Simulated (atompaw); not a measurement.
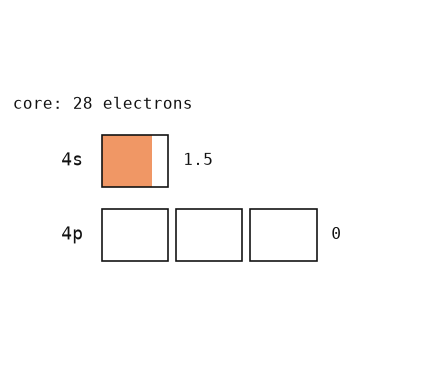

Figure 1. The valence shells of the reference configuration: a box for each of the 2l + 1 orbitals, shaded by the share of the shell that is filled, with the electron count at the right.

Pseudopotential generation for Zn

System: zinc (Zn, Z = 30), core [Ar] 3d10, reference valence 4s1.5 4p0 (an ion of charge +0.5), valence charge 2.
Method: PAW (atompaw) potential, PBE, scalar-relativistic, made with atompaw 4.2.0.5.

**The input**
```
Zn 30
GGA-PBE scalarrelativistic loggrid 1500 logderivrange -3 5 201
4 4 3 0 0 0
4 0 1.5
4 1 0
0 0 0
c
c
c
v
c
c
v
c
2
2.15 1.80 2.10 1.65
y
-0.3
n
y
0.6
n
y
0.5
n
bloechl sinc
3 0.5 troulliermartins
```

The lines that ask for output files, and the closing END, are left off the end of the input.

Run as:
```bash
atompaw < Zn.input > Zn.log
```

**Log**
```
 Completed calculations for Zn (AE)

 Exchange-correlation type: GGA, Perdew-Burke-Ernzerhof

 Radial integration grid is logarithmic
 r0 =   2.7940573E-04 h =   8.3821719E-03   n =      1500 rmax =   8.0000000E+01

 Scalar relativistic calculation

 AEatom converged in  31 iterations
   nz     =  30.00
   delta  =       5.749172312269E-17

 All Electron Orbital energies:
  n  l      occupancy      energy
  1  0      2.0000000E+00 -7.0046927E+02
  2  0      2.0000000E+00 -8.5469744E+01
  3  0      2.0000000E+00 -9.8376772E+00
  4  0      1.5000000E+00 -7.2326940E-01
  2  1      6.0000000E+00 -7.4129159E+01
  3  1      6.0000000E+00 -6.4697723E+00
  4  1      0.0000000E+00 -3.1179492E-01
  3  2      1.0000000E+01 -1.0833646E+00

 Total energy
   Total                    :    -3591.74790575282805

 ---
 Completed calculations for Zn (SC)

 Exchange-correlation type: GGA, Perdew-Burke-Ernzerhof

 Radial integration grid is logarithmic
 r0 =   2.7940573E-04 h =   8.3821719E-03   n =      1500 rmax =   8.0000000E+01

 Scalar relativistic calculation

 SCatom converged in   1 iterations
   nz     =  30.00
   delta  =       1.621989231673E-18

 Valence Electron Orbital energies:
  n  l      occupancy      energy
   4  0      1.5000000E+00 -7.2326940E-01
   4  1      0.0000000E+00 -3.1179492E-01

 Total energy
   Total                    :    -3591.74790575293309
   Valence                  :     -143.61097265110220

 PAW parameters:
       lmax =            2
         rc =    2.1580058091843526
        irc =         1069
   rc_shape =    1.8096510347089678
    rc_vloc =    2.1044091646454213
    rc_core =    1.6502309103830526
   Vloc: Norm-conserving Troullier-Martins with l= 3;e=   5.0000E-01
   Projector type: Bloechl + Gram-Schmidt ortho.
   Sinc^2 compensation charge shape zeroed at   1.8097E+00

 Number of basis functions     5
 No.   n  nodes  l      Energy         Cp coeff         Occ
  1    4    3    0   -0.7232694E+00 -0.1103065E+02  0.1500000E+01
  2  999    4    0   -0.3000000E+00  0.3673279E+01  0.0000000E+00
  3    4    2    1   -0.3117949E+00 -0.1000729E+02  0.0000000E+00
  4  999    3    1    0.6000000E+00  0.1193281E+02  0.0000000E+00
  5  999    1    2    0.5000000E+00 -0.2706901E+02  0.0000000E+00

 Eigenvalues of overlap operator (in the basis of projectors):
    1       -1.90137495E-02
    2       -1.31868008E-02
    3        1.88259097E+00
    4        7.09726648E+00
    5        5.26534423E+01

The overlap operator has at least one negative eigenvalue!
It might be not positive definite...
Program is stopping.
This probably means that your projectors are too similar
or that your PAW basis is incomplete.
Advice: try to change your input parameters (f.i. : reference energies).
```

**Outcome**

| quantity | value |
| --- | --- |
| outcome | ended with an error |
| hardware | 1 CPU thread, shared host |
| wall time | 2.5 s |

**Diagnosis**

The generator stopped with the message “atompaw: The overlap operator has at least one negative eigenvalue!”. In words: the overlap operator built from these waves and projectors is not positive definite.
